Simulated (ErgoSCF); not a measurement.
# One shape, several levels: AlH2Cl (SMILES [AlH2][Cl])

Aim: a comparison of 5 runs (HF/STO-3G, HF/3-21G, HF/def2-SVP, B3LYP/6-31G*, PBE0/def2-SVP) of AlH2Cl. 

The results are computed with ErgoSCF 3.8.

2 further runs of the same task are left out: 2 set aside as unsound or not needed.

## 1. Starting point

AlH2Cl: 4 atoms, total charge 0, spin state singlet. As SMILES, `[AlH2][Cl]`. Geometry: a GFN2-xTB relaxation, a rough one for these elements and not checked as a minimum.

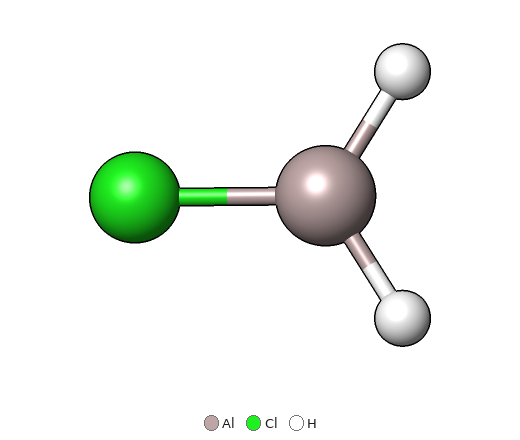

The structure, seen from a chosen angle (aluminium light grey, chlorine green, hydrogen white).

## 2. The energy at HF/STO-3G (run 1)

job.ego reads:

```
set_nthreads(1)
scf.max_number_of_iterations = 120
tmpdir = "."
scf.output_mulliken_pop = 1
basis = "STO-3G"
scf.use_diagonalization = 1
molecule_inline
Al  -0.11892047   0.01243440  -0.13891377
Cl   2.35480662  -0.24745964   2.74080208
H   -2.48066238  -1.67288005  -0.29141467
H    0.24479512   1.90790529  -2.31047365
EOF
run "HF"
```

The basis set STO-3G is read from a file made from the Basis Set Exchange's data (not shown).

Run with:

```bash
$ ergo job.ego
```

Output:

```text
[...]
INSC SCF_general constructor, number of basis functions: 20
[...]
INSC Energy   1 =       -639.21947403214
[...]
INDE E_LUMO =          0.29189426425
[...]
INSC Energy  10 =       -694.83064701309  ( diff     -0.000000000002956 )
[...]
RESC CONVERGED after  10 iterations.
RESC FINAL ENERGY:       -694.83064701309
[...]
INSC SCF: dipole_moment_x [atomic units] =      -0.59065720
INSC SCF: dipole_moment_y [atomic units] =       0.06198825
INSC SCF: dipole_moment_z [atomic units] =      -0.68837495
[...]
```

Run time: 0.85 s. Hardware: 1 thread of Arm Neoverse V2, shared host; peak memory 0.26 GiB.

## 3. The energy at HF/3-21G (run 2)

input.ego reads:

```
# HF on AlClH2
set_nthreads("env")
molecule_inline
Al  -0.11892047   0.01243440  -0.13891377
Cl   2.35480662  -0.24745964   2.74080208
H   -2.48066238  -1.67288005  -0.29141467
H    0.24479512   1.90790529  -2.31047365
EOF
charge = 0
scf.use_diagonalization = 1
scf.max_number_of_iterations = 120
scf.output_mulliken_pop = 1
basis = "3-21G"
tmpdir = "."
run "HF"
```

The basis set 3-21G is read from a file made from the Basis Set Exchange's data (not shown).

Run with:

```bash
$ ergo input.ego
```

Output:

```text
[...]
INSC SCF_general constructor, number of basis functions: 30
[...]
INSC Energy   1 =       -494.02878037441
[...]
INDE E_LUMO =          0.03392868277
[...]
INSC Energy  15 =       -699.08057255073  ( diff     -0.000000000011596 )
[...]
RESC CONVERGED after  15 iterations.
RESC FINAL ENERGY:       -699.08057255073
[...]
INSC SCF: dipole_moment_x [atomic units] =      -0.49606949
INSC SCF: dipole_moment_y [atomic units] =       0.05205411
INSC SCF: dipole_moment_z [atomic units] =      -0.57826414
[...]
```

It took 1.1 s on 1 thread of Arm Neoverse V2, shared host; peak memory 0.26 GiB.

Run 3 isn't shown in full; the table further down has it.

## 4. The energy at B3LYP/6-31G(d) (spherical functions) (run 4)

run.inp reads:

```
set_nthreads(1)
molecule_inline Angstrom
Al      -0.062930       0.006580      -0.073510
Cl       1.246110      -0.130950       1.450370
H       -1.312710      -0.885250      -0.154210
H        0.129540       1.009620      -1.222650
EOF
scf.output_mulliken_pop = 1
XC.angint = 41
XC.sparse_mode = 0
basis = "6-31G*"
XC.radint = 1e-11
scf.max_number_of_iterations = 120
tmpdir = "."
scf.use_diagonalization = 1
run "B3LYP-G"
```

The basis set 6-31G* is read from a file made from the Basis Set Exchange's data (not shown).

Run with:

```bash
$ ergo < run.inp
```

Output:

```text
[...]
INDF Weighted mixed functional:
[...]
INSC Energy   1 =       -410.87456416370
[...]
INDE E_LUMO =         -0.06173440452
[...]
INSC Energy  16 =       -703.87452153245  ( diff     -0.000000000001478 )
[...]
RESC CONVERGED after  16 iterations.
RESC FINAL ENERGY:       -703.87452153245
[...]
INSC SCF: dipole_moment_x [atomic units] =      -0.20531386
INSC SCF: dipole_moment_y [atomic units] =       0.02152546
INSC SCF: dipole_moment_z [atomic units] =      -0.23963483
[...]
```

Run time: 6.9 s. Hardware: 1 thread of Arm Neoverse V2, shared host; peak memory 0.26 GiB.

## 5. A single-point energy at PBE0/def2-SVP (run 5)

job.ego reads:

```
set_nthreads("env")
molecule_inline
Al -0.11892047 0.01243440 -0.13891377
Cl 2.35480662 -0.24745964 2.74080208
H  -2.48066238 -1.67288005 -0.29141467
H  0.24479512 1.90790529 -2.31047365
EOF
basis = "def2-SVP"
scf.use_diagonalization = 1
XC.angint = 41
tmpdir = "."
XC.radint = 1e-11
XC.sparse_mode = 0
scf.output_mulliken_pop = 1
charge = 0
scf.max_number_of_iterations = 120
run "PBE0"
```

The basis set def2-SVP is read from a file made from the Basis Set Exchange's data (not shown).

Run with:

```bash
$ ergo < job.ego
```

Output:

```text
[...]
INDF Weighted mixed functional:
[...]
INSC Energy   1 =       -372.29975733327
[...]
INDE E_LUMO =         -0.05125766161
[...]
INSC Energy  16 =       -703.38199947724  ( diff      0.000000000001364 )
[...]
RESC CONVERGED after  16 iterations.
RESC FINAL ENERGY:       -703.38199947724
[...]
INSC SCF: dipole_moment_x [atomic units] =      -0.13057096
INSC SCF: dipole_moment_y [atomic units] =       0.01366111
INSC SCF: dipole_moment_z [atomic units] =      -0.15267396
[...]
```

Wall time 6.3 s (1 thread of Arm Neoverse V2, shared host); peak memory 0.26 GiB.

## 6. All runs side by side

| run | level | integration grid | radint | energy (Eh) | dipole moment (D) | wall time |
| --- | --- | --- | --- | --- | --- | --- |
| 1 | HF/STO-3G | – | – | -694.830647 | 2.31 | 0.85 s |
| 2 | HF/3-21G | – | – | -699.080573 | 1.94 | 1.1 s |
| 3 | HF/def2-SVP | – | – | -702.414345 | 0.65 | 4.5 s |
| 4 | B3LYP/6-31G* (spherical functions) | Turbo | 1e-11 | -703.874522 | 0.80 | 6.9 s |
| 5 | PBE0/def2-SVP | Turbo | 1e-11 | -703.381999 | 0.51 | 6.3 s |

## 7. Results

| quantity | value |
| --- | --- |
| run 5: total energy | -703.38200 Eh |
| run 5: dipole moment | 0.51 D |

In words: The dipole moment (its size) runs from 0.51 D (PBE0/def2-SVP) to 2.31 D (HF/STO-3G). The two ends differ in method and basis. Totals of different functionals can't be ranked against each other. In run 1 the basis is minimal, so the values are rough. All runs together took 20 s, the longest 6.9 s.
